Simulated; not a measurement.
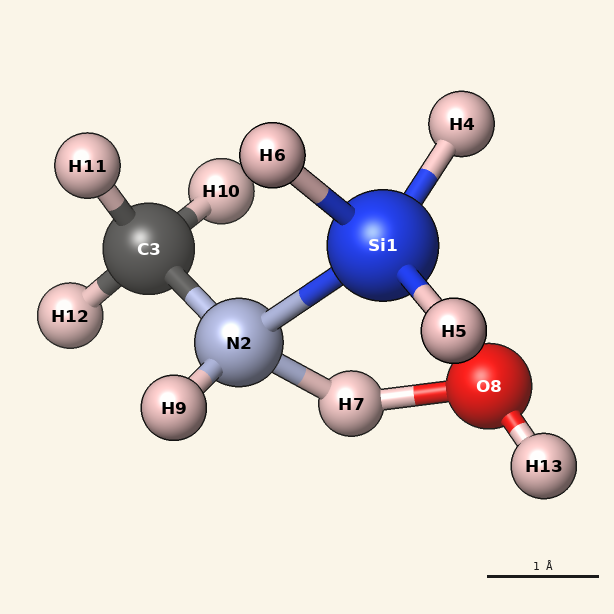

Orthographic view with a scale bar. The geometry was computed by a saddle-point search with PBE0-D4/def2-TZVP.

Write Cartesian coordinates in Å in the frame of the picture: x to the right, y up, z towards the viewer, origin at the mean of the atomic positions.

```xyz
13
CH9NOSi
Si   0.75   0.41   0.94
N   -0.55  -0.46  -0.08
C   -1.36   0.38  -0.96
H    1.46   1.51   0.23
H    1.39  -0.36   2.04
H   -0.25   1.22   1.75
H    0.47  -1.01  -0.52
O    1.71  -0.86  -0.37
H   -1.13  -1.05   0.50
H   -0.71   0.90  -1.66
H   -1.91   1.13  -0.38
H   -2.07  -0.22  -1.53
H    2.20  -1.58   0.03
```

The run behind this (13 atoms in its input) needed 32 s of wall time on 4 threads of Intel Xeon at 2.5 GHz. The host was shared, so the time is rough. The program was a development build.
